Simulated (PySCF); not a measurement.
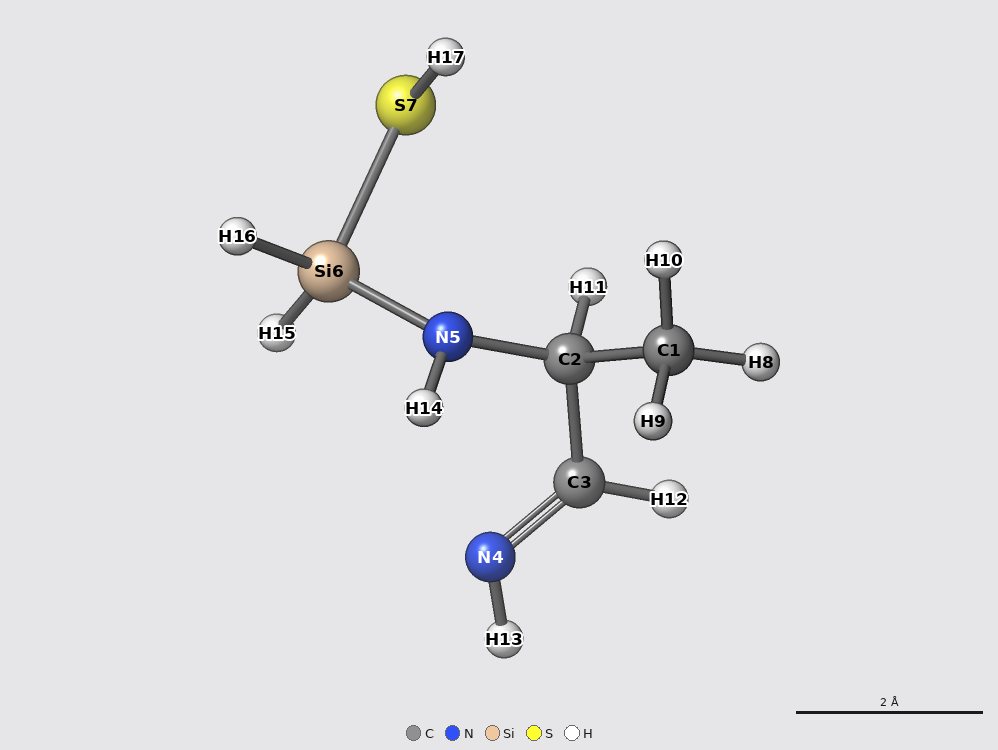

Atoms carry their numbers in the input. The geometry was computed by an optimisation with GFN2-xTB. No frequency run is at hand to confirm it as a minimum.

Estimate the angles C1–C2–C3, C2–C1–H10, C2–C3–N4, C2–C3–H12, C2–N5–H14, C3–C2–N5, C3–N4–H13, N4–C3–H12, N5–Si6–S7, N5–Si6–H15, N5–Si6–H16, S7–Si6–H16.

```
     angle  degrees
  C1–C2–C3    109.4
 C2–C1–H10    109.5
  C2–C3–N4    120.4
 C2–C3–H12    114.1
 C2–N5–H14    109.8
  C3–C2–N5    112.7
 C3–N4–H13    116.0
 N4–C3–H12    125.5
 N5–Si6–S7    105.1
N5–Si6–H15    121.2
N5–Si6–H16    104.9
S7–Si6–H16    108.7
```

Time and hardware: the TDDFT CAM-B3LYP/def2-SVPD run behind this (17 atoms in its input) needed 2 min on one thread of Arm Neoverse N1, with a peak memory of 1 GiB. The host was shared with other jobs, which can slow a run.
